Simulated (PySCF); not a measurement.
## Single-point calculation, with input and output: C₃H₆O

- system: C₃H₆O, SMILES C=CCO
- method: PBE0/def2-SVP single-point energy, gas phase (PySCF 2.14.0)

The geometry comes from this level: PBE0-D3(BJ)/def2-SVP.

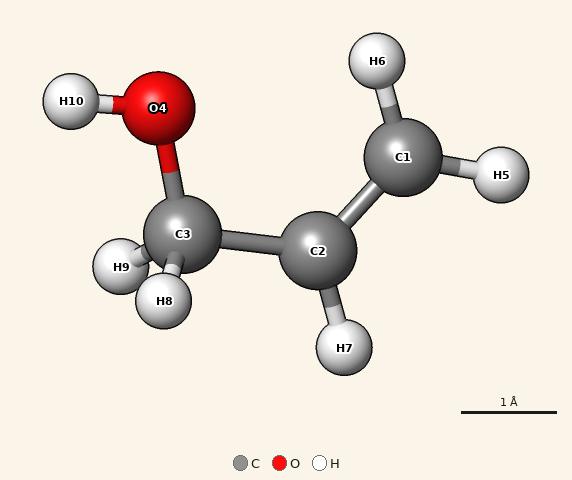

*The input geometry (ball-and-stick view, seen at a tilt; atoms are numbered from 1 in the order of the input).*

Input
```
{"job": {"xc": "PBE0", "basis": "def2-SVP", "kind": "sp"}, "charge": 0, "multiplicity": 1}
C     -1.503129     0.451072     0.293008
C     -0.625034    -0.510655     0.014497
C      0.857432    -0.353103     0.101638
O      1.194467     0.939083     0.510455
H     -2.578961     0.277728     0.211612
H     -1.160782     1.438949     0.609817
H     -0.968886    -1.501998    -0.303473
H      1.291564    -0.601681    -0.891241
H      1.246926    -1.125008     0.800570
H      2.151930     1.004813     0.553490
```

The first line tells a small driver script what to run in PySCF; the rest is the geometry in Å.

Machine: 1 CPU thread, shared host.

Launch command:
```bash
OMP_NUM_THREADS=1 python <driver script> task.json out
```

Log
```
coarse grid: 8064 points
cycle   1  E = -192.6366023632  dE =  3.525e-01  |g| = 6.088e-01  |ddm| = 3.059e+00
cycle   2  E = -192.5779218875  dE =  5.868e-02  |g| = 8.268e-01  |ddm| = 1.403e+00
cycle   3  E = -192.7110519244  dE = -1.331e-01  |g| = 6.847e-02  |ddm| = 8.807e-01
cycle   4  E = -192.7118475252  dE = -7.956e-04  |g| = 3.656e-02  |ddm| = 9.057e-02
cycle   5  E = -192.7121722373  dE = -3.247e-04  |g| = 1.040e-02  |ddm| = 3.829e-02
cycle   6  E = -192.7121982795  dE = -2.604e-05  |g| = 2.539e-03  |ddm| = 1.085e-02
cycle   7  E = -192.7121999630  dE = -1.684e-06  |g| = 1.144e-04  |ddm| = 2.589e-03
final grid: 77064 points
cycle   8  E = -192.7455248185  dE = -1.557e-05  |g| = 7.057e-03  |ddm| = 2.020e-02
cycle   9  E = -192.7455199182  dE =  4.900e-06  |g| = 8.746e-03  |ddm| = 1.348e-02
cycle  10  E = -192.7455362964  dE = -1.638e-05  |g| = 8.621e-04  |ddm| = 7.569e-03
cycle  11  E = -192.7455364660  dE = -1.696e-07  |g| = 1.375e-04  |ddm| = 8.932e-04
cycle  12  E = -192.7455364689  dE = -2.914e-09  |g| = 8.749e-05  |ddm| = 1.791e-04
cycle  13  E = -192.7455364708  dE = -1.930e-09  |g| = 1.013e-05  |ddm| = 8.503e-05
cycle  14  E = -192.7455364709  dE = -2.251e-11  |g| = 1.271e-06  |ddm| = 1.099e-05
```

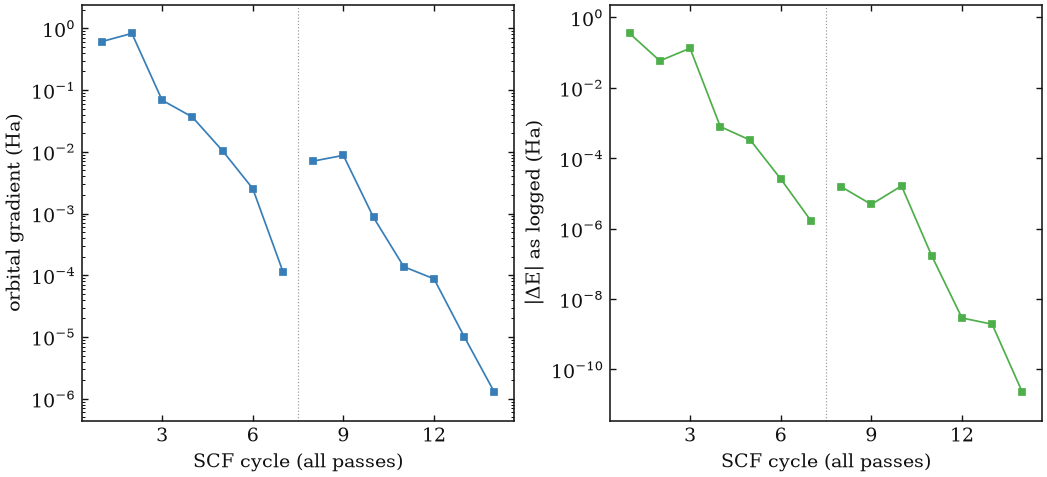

*Convergence of the self-consistent field: orbital gradient and size of the energy change against the SCF cycle. The dotted line marks the change from a coarse to the final integration grid.*

The first 7 cycles use a coarse grid, the final grid takes over at cycle 8, and the field converges after 14 cycles in all.

```
converged SCF energy = -192.7455364709
```

Summary

- outcome: converged
- total energy: −192.745536 hartree
- HOMO: −7.08 eV
- LUMO: 0.76 eV
- dipole moment: 1.86 D
- wall time: 2 s
- peak memory: 0.44 GiB

Hardware used: one thread of Arm Neoverse V1. The machine was shared with other jobs.
